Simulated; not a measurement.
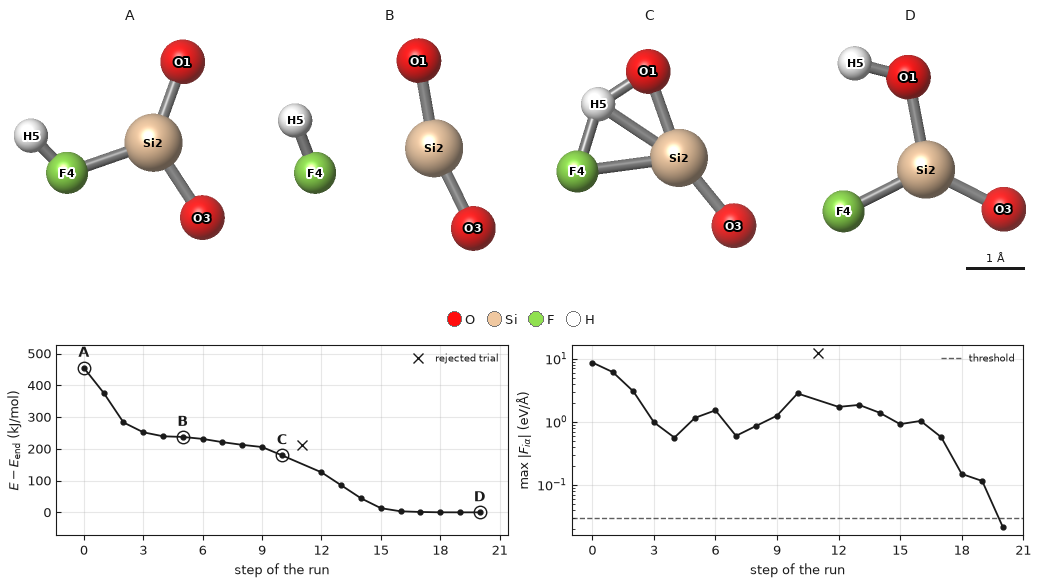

Frames of a relaxation of SiHO$_{2}$F, marked on the history of the run. Style: ball-and-stick. Shown face on.

Theory: RKS PBE-D4/def2-SVP. (force threshold 0.03 eV/Å; at most 250 steps)

> What happens along the run?

The energy falls by 454.8 kJ/mol in 19 accepted moves (20 points after the start). Largest force component: 8.7 eV/Å at the start, 0.022 eV/Å at the end. The line search rejected the trial step at point 11 of the run, counted from 0. The atom that moves furthest after the best rigid fit is H5 (1.48 Å). Largest moves by element: H 1.48 Å, O 0.99 Å, F 0.68 Å, Si 0.49 Å. Near-neighbour distances that change, for instance: O1–H5 2.967 → 0.975 Å, F4–H5 0.910 → 2.597 Å, O1–Si2 1.506 → 1.645 Å, Si2–O3 1.567 → 1.536 Å. New bonds form, among them: O1–H5 (2.97 → 0.98 Å). Bonds break, among them: F4–H5 (0.91 → 2.60 Å). Among the angles between lasting bonds that change: O1–Si2–F4 129.1° → 105.9°, O3–Si2–F4 104.2° → 126.4°. The run took 22 s on 2 threads of Intel Xeon Platinum 8259CL @ 2.50GHz (shared host). From step 0 to 5: O1 moves most (0.42 Å), energy −217.5 kJ/mol. From step 5 to 10: H5 moves most (0.80 Å), energy −57.7 kJ/mol. From step 10 to 20: H5 moves most (0.79 Å), energy −179.6 kJ/mol.

| step | E − E(0), kJ/mol | largest force component, eV/Å | note |
| --- | --- | --- | --- |
| 0 | 0.00 | 8.7063 |  |
| 1 | -78.76 | 6.1247 |  |
| 2 | -171.77 | 3.0320 |  |
| 3 | -202.79 | 0.9810 |  |
| 4 | -215.38 | 0.5603 |  |
| 5 | -217.48 | 1.1535 |  |
| 6 | -223.65 | 1.5186 |  |
| 7 | -233.87 | 0.5975 |  |
| 8 | -242.35 | 0.8647 |  |
| 9 | -249.17 | 1.2506 |  |
| 10 | -275.22 | 2.8109 |  |
| 11 | -242.07 | 12.1398 | rejected |
| 12 | -328.84 | 1.7214 |  |
| 13 | -369.72 | 1.8502 |  |
| 14 | -410.69 | 1.3910 |  |
| 15 | -441.68 | 0.9168 |  |
| 16 | -451.55 | 1.0310 |  |
| 17 | -453.62 | 0.5707 |  |
| 18 | -454.69 | 0.1488 |  |
| 19 | -454.80 | 0.1149 |  |
| 20 | -454.83 | 0.0216 |  |
